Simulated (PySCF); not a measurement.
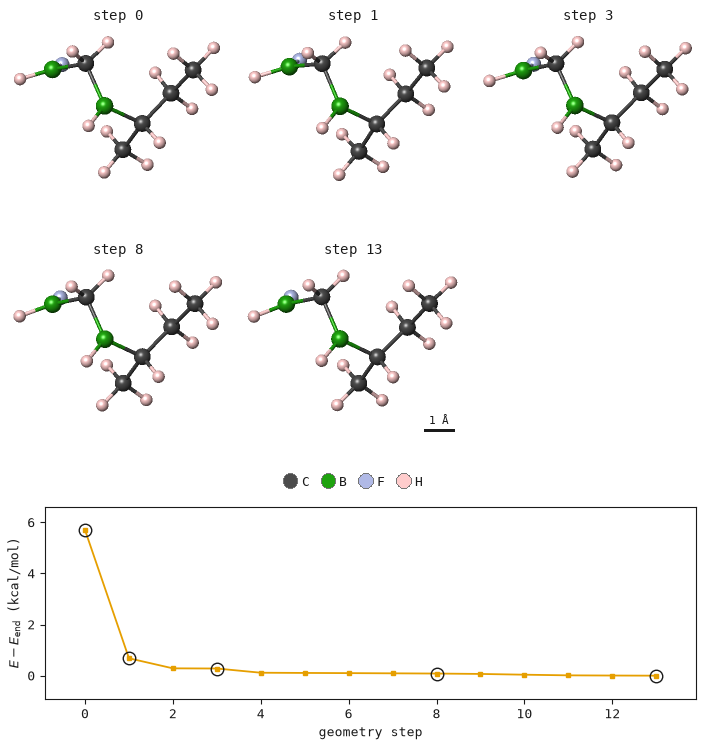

Frames of a relaxation of C$_{5}$H$_{13}$B$_{2}$F, marked on the history of the run. The picture is a ball-and-stick view, seen at a tilt.

The start comes from GFN2-xTB. Its atoms were then displaced at random by about 0.01 Å.

Method: PBE0-D3(BJ)/def2-SVP geometry optimisation, gas phase (PySCF 2.14.0, density-fitted response routines). 

Q: Describe the path.

A: After 13 geometry steps the energy has fallen by 5.70 kcal/mol. The atom that moves furthest after the best rigid fit is an H atom (0.23 Å). By element the largest moves are H 0.23 Å, F 0.21 Å, B 0.08 Å, C 0.08 Å. Among the contacts that change: B–H 1.157 → 1.211 Å, C–H 1.068 → 1.105 Å, B–C 1.586 → 1.557 Å, C–C 1.496 → 1.521 Å. Bond angles that change, for instance: B–C–H 110.1° → 106.1°, H–C–H 111.4° → 107.8°, C–C–H 107.0° → 110.5°. From step 0 to 1: F and H atoms move most (0.18 Å), energy −5.02 kcal/mol. From step 1 to 3: an H atom moves most (0.18 Å), energy −0.40 kcal/mol. From step 3 to 8: the F atom moves most (0.12 Å), energy −0.20 kcal/mol. From step 8 to 13: the F atom moves most (0.15 Å), energy −0.08 kcal/mol.

| step | E − E(0), kcal/mol |
| --- | --- |
| 0 | 0.00 |
| 1 | -5.02 |
| 2 | -5.41 |
| 3 | -5.42 |
| 4 | -5.58 |
| 5 | -5.59 |
| 6 | -5.60 |
| 7 | -5.61 |
| 8 | -5.62 |
| 9 | -5.63 |
| 10 | -5.66 |
| 11 | -5.69 |
| 12 | -5.69 |
| 13 | -5.70 |

Timing: the PBE0-D3(BJ)/def2-SVP geometry optimisation behind this (21 atoms in its input) took 5.1 min (wall time) on one thread of Intel Xeon at 2.7 GHz, with a peak memory of 0.84 GiB. The host was shared, so the time is rough.
